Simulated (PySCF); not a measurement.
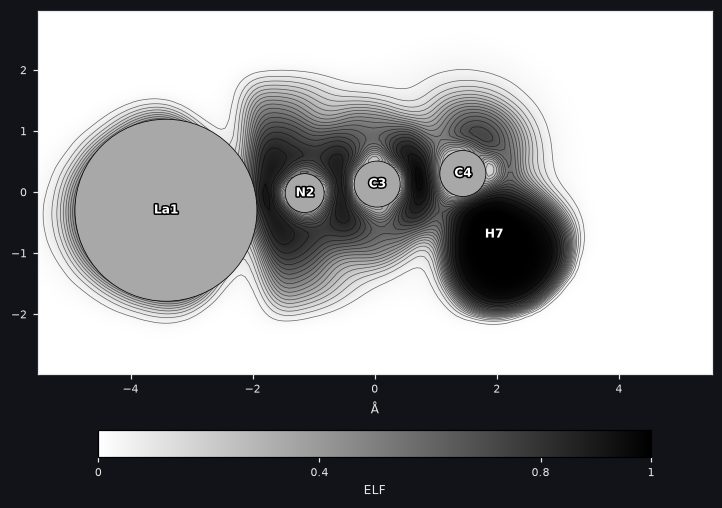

Figure 1: C2H3LaN (charge +3). Electron localisation function on the plane of atoms C3, C4 and H7. Grey discs cover the atomic cores.

Core potentials replace the inner electrons of La.

The calculation used RKS TPSS, La lcecp-1-SVP with ECP46, N def2-SVP, C def2-SVP, H def2-SVP; non-relativistic Hamiltonian with scalar-relativistic core potentials where named; density fitting in PySCF 2.14.0.

Input file:

```
mol = gto.M(atom='''
La     0.00001     0.00000    -0.62374
N     -0.00003    -0.00000     1.66614
C     -0.00004    -0.00000     2.86256
C     -0.00007    -0.00000     4.27638
H     -1.05163     0.00001     4.65708
H      0.52570    -0.91068     4.65710
H      0.52571     0.91067     4.65710''',
    basis={'La': 'lcecp-1-SVP', 'N': 'def2-SVP', 'C': 'def2-SVP', 'H': 'def2-SVP'},
    ecp={'La': 'lcecp-1-SVP'},
    charge=3, spin=0)
mf = dft.RKS(mol, xc='TPSS')
mf.grids.atom_grid = (75, 302)  # f atoms: at least (60, 302), unpruned
mf = mf.density_fit()  # La AutoAux, N def2-universal-JKFIT, C def2-universal-JKFIT, H def2-universal-JKFIT
mf.conv_tol = 1e-09; mf.max_cycle = 55
mf.kernel(dm0)
```

Command:

```sh
OMP_NUM_THREADS=2 python run.py
```

Q: Interpret the plot.

A: The section cuts through La, N, C and H sites.
C–N (1.20 Å): the ELF peaks at about 0.90 between the atoms (a multiple bond).
C–C (1.41 Å): the ELF peaks at about 0.95 between the atoms: localised, covalent bonding.
La–N (2.29 Å): the ELF peaks at about 0.90 in the valence shell of N, 0.6 Å from its nucleus, and drops to about 0.30 between the two atoms (a largely ionic contact).
C–H (1.12 Å): the ELF climbs to about 1 towards the hydrogen, as it does in any bond to H: a covalent bond by its length.

Run time: the PySCF run behind this (7 atoms in its input) took 22 s on 2 threads of Arm Neoverse V1. The host was shared with other jobs.
